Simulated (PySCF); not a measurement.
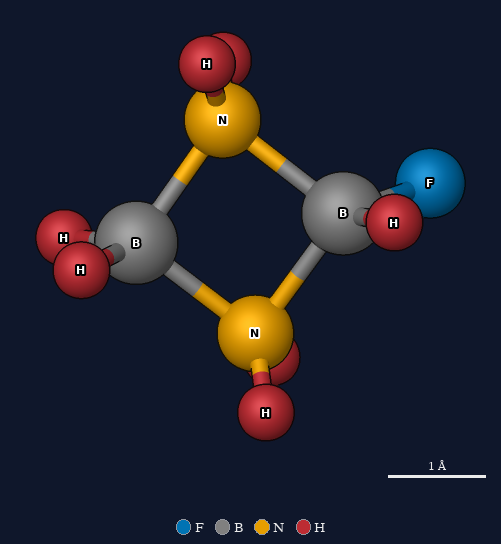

**Figure 1.** The starting structure (ball-and-stick view, seen at a tilt). Bond lengths as drawn: B–F 1.39 Å, B–H 1.18 to 1.21 Å, B–N 1.56 to 1.59 Å and H–N 1.00 to 1.03 Å.

**Run report: B2N2H7F, geometry relaxation**

The run: geometry relaxation of B2N2H7F, SMILES F[BH-]1[NH2+][BH2-][NH2+]1. Method and program: PBE0-D3(BJ)/def2-SVP geometry optimisation, gas phase (PySCF 2.14.0).

The input:
```
{"job": {"xc": "PBE0", "basis": "def2-SVP", "d3": "d3bj", "grid": 1, "shake": 0.01, "kind": "geom"}, "charge": 0, "multiplicity": 1}
F      1.886900    -0.007760    -1.082700
B      1.070540    -0.135880     0.031190
N     -0.162200    -1.096870    -0.284680
B     -1.082060     0.099300     0.139300
N      0.108930     1.107260     0.186270
H      1.688240    -0.405750     1.003740
H     -0.181920    -1.334970    -1.259190
H     -0.188140    -1.942990     0.257180
H     -1.902280     0.373530    -0.682660
H     -1.567710    -0.084640     1.233070
H      0.202500     1.665450     1.045500
H      0.166890     1.735050    -0.596050
```

The first line tells a small driver script what to run in PySCF; the rest is the geometry in Å.

Machine: 1 CPU thread, shared host.

Command:
```bash
OMP_NUM_THREADS=1 python <driver script> task.json out
```

What the program printed:
```
step   0  E = -262.93007168  max force = 0.021993
step   1  E = -262.93320787  max force = 0.005357
step   2  E = -262.93330746  max force = 0.001891
step   3  E = -262.93332654  max force = 0.000511
step   4  E = -262.93332898  max force = 0.000398
optimisation converged
```

Trajectory as extended XYZ (Å, eV, eV/Å), 5 frames, from step=0 to step=4:
```
12
Properties=species:S:1:pos:R:3:forces:R:3 step=0 energy=-7154.69168
F     1.8869   -0.0078   -1.0827   -0.1967   0.0688  -0.0832
B     1.0705   -0.1359    0.0312    0.1728   0.0712  -0.9670
N    -0.1622   -1.0969   -0.2847    0.6180   0.0947   0.3655
B    -1.0821    0.0993    0.1393   -0.6803  -0.1782   0.2985
N     0.1089    1.1073    0.1863    0.3937   0.6248   1.1309
H     1.6882   -0.4057    1.0037    0.1541  -0.2535   0.8948
H    -0.1819   -1.3350   -1.2592   -0.0703  -0.1875  -0.6786
H    -0.1881   -1.9430    0.2572   -0.1102  -0.4077   0.2803
H    -1.9023    0.3735   -0.6827   -0.3815   0.1543  -0.4631
H    -1.5677   -0.0846    1.2331    0.0481  -0.0136   0.1981
H     0.2025    1.6655    1.0455    0.0170  -0.3479  -0.4442
H     0.1669    1.7350   -0.5960    0.0354   0.3745  -0.5321
12
Properties=species:S:1:pos:R:3:forces:R:3 step=1 energy=-7154.77702
F     1.5308    0.1117   -1.1572    0.1121   0.0120  -0.1031
B     0.7989   -0.0434   -0.0064   -0.1746   0.0173   0.2755
N    -0.4408   -1.0149   -0.2502    0.0124  -0.0019  -0.0512
B    -1.3918    0.1926    0.1962    0.1502   0.0352  -0.0320
N    -0.1560    1.2139    0.2409   -0.0151  -0.1236  -0.1669
H     1.4196   -0.3388    1.0061    0.0247   0.0026  -0.0838
H    -0.5107   -1.2823   -1.2310   -0.0634  -0.0184   0.0268
H    -0.4698   -1.8554    0.3207    0.0091   0.0244  -0.0232
H    -2.2181    0.4850   -0.6448   -0.0114   0.0112  -0.0525
H    -1.8379    0.0067    1.3082   -0.0248  -0.0274   0.0784
H    -0.0034    1.7007    1.1168   -0.0049   0.0946   0.0433
H    -0.1221    1.8842   -0.5272   -0.0144  -0.0260   0.0887
12
Properties=species:S:1:pos:R:3:forces:R:3 step=2 energy=-7154.77973
F     1.5375    0.1123   -1.1510    0.0457   0.0074  -0.0418
B     0.7980   -0.0434   -0.0013   -0.0821   0.0147   0.0973
N    -0.4410   -1.0151   -0.2516    0.0267   0.0137  -0.0346
B    -1.3888    0.1924    0.1952    0.0293   0.0197   0.0106
N    -0.1565    1.2134    0.2402    0.0117  -0.0773  -0.0001
H     1.4217   -0.3407    1.0059    0.0074  -0.0043  -0.0237
H    -0.5189   -1.2826   -1.2314   -0.0290  -0.0065   0.0098
H    -0.4704   -1.8556    0.3178    0.0053   0.0008   0.0043
H    -2.2133    0.4846   -0.6503    0.0013   0.0041  -0.0118
H    -1.8375    0.0044    1.3100   -0.0015  -0.0059   0.0012
H    -0.0085    1.7076    1.1150   -0.0100   0.0264  -0.0159
H    -0.1237    1.8826   -0.5264   -0.0048   0.0071   0.0046
12
Properties=species:S:1:pos:R:3:forces:R:3 step=3 energy=-7154.78025
F     1.5429    0.1136   -1.1456    0.0041   0.0023   0.0002
B     0.7973   -0.0434    0.0027   -0.0130   0.0078  -0.0097
N    -0.4405   -1.0147   -0.2527    0.0173  -0.0020  -0.0137
B    -1.3875    0.1926    0.1945   -0.0173   0.0071   0.0086
N    -0.1567    1.2121    0.2402    0.0154  -0.0175   0.0263
H     1.4215   -0.3433    1.0076   -0.0025  -0.0045   0.0071
H    -0.5242   -1.2822   -1.2318   -0.0051  -0.0019   0.0008
H    -0.4699   -1.8554    0.3164    0.0018   0.0000   0.0057
H    -2.2099    0.4852   -0.6538    0.0019   0.0006   0.0031
H    -1.8380    0.0036    1.3089    0.0003   0.0003  -0.0093
H    -0.0127    1.7116    1.1127   -0.0029   0.0083  -0.0061
H    -0.1239    1.8804   -0.5270    0.0000  -0.0006  -0.0128
12
Properties=species:S:1:pos:R:3:forces:R:3 step=4 energy=-7154.78031
F     1.5450    0.1141   -1.1431   -0.0028   0.0005   0.0068
B     0.7971   -0.0435    0.0040    0.0036   0.0031  -0.0176
N    -0.4401   -1.0147   -0.2533    0.0068  -0.0027  -0.0069
B    -1.3876    0.1928    0.1940   -0.0126   0.0022   0.0029
N    -0.1564    1.2116    0.2404    0.0083   0.0009   0.0205
H     1.4199   -0.3446    1.0095   -0.0038  -0.0028   0.0070
H    -0.5248   -1.2823   -1.2322   -0.0005  -0.0011  -0.0003
H    -0.4696   -1.8552    0.3162    0.0009   0.0009   0.0032
H    -2.2091    0.4858   -0.6551    0.0009   0.0006   0.0022
H    -1.8393    0.0037    1.3076    0.0000  -0.0003  -0.0046
H    -0.0137    1.7133    1.1120   -0.0006   0.0031  -0.0048
H    -0.1230    1.8789   -0.5280   -0.0002  -0.0043  -0.0085
```

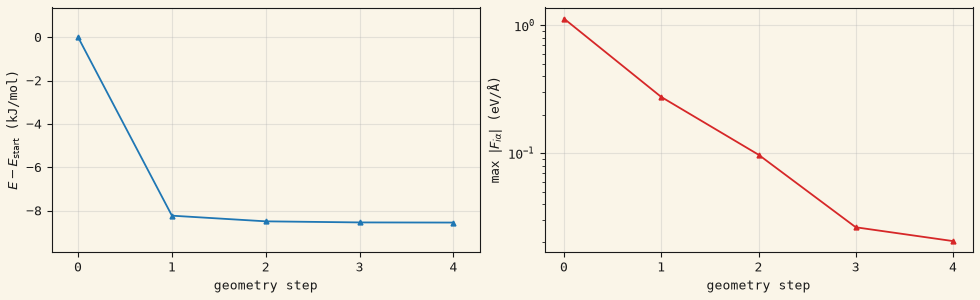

**Figure 2.** Progress of the relaxation, step by step (steps are counted from 0).

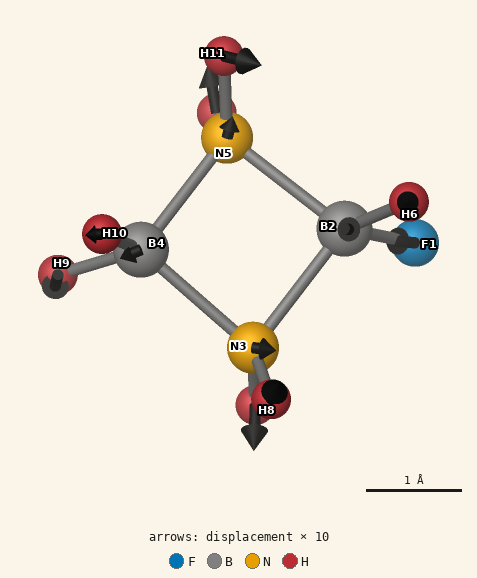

**Figure 3.** The starting structure with the displacements as black arrows, magnified 10 times (ball-and-stick view, seen at a tilt). The two geometries are laid on each other by the best rigid fit. The energy falls by 8.55 kJ/mol in 4 geometry steps. The largest force component goes from 1.1 to 0.021 eV/Å. The atom that moves furthest after the best rigid fit is H9 (0.060 Å). By element the largest moves are H 0.060 Å, F 0.057 Å, B 0.033 Å, N 0.026 Å. Distances before and after: B4–N5 1.561 → 1.599 Å, B2–H6 1.183 → 1.220 Å, N3–B4 1.567 → 1.599 Å, B4–H9 1.193 → 1.217 Å. Among the angles that change: F1–B2–H6 112.0° → 115.9°, N3–B2–H6 115.4° → 112.3°, H9–B4–H10 112.4° → 115.2°. (Atoms are counted from 1 in the order of the input.)

Results in brief:

- outcome: converged
- total energy: −262.933329 hartree
- dipole moment: 0.59 D
- point group: Cs
- wall time: 14 s
- peak memory: 0.44 GiB

Hardware used: one thread of Arm Neoverse V2. The machine was shared with other jobs.
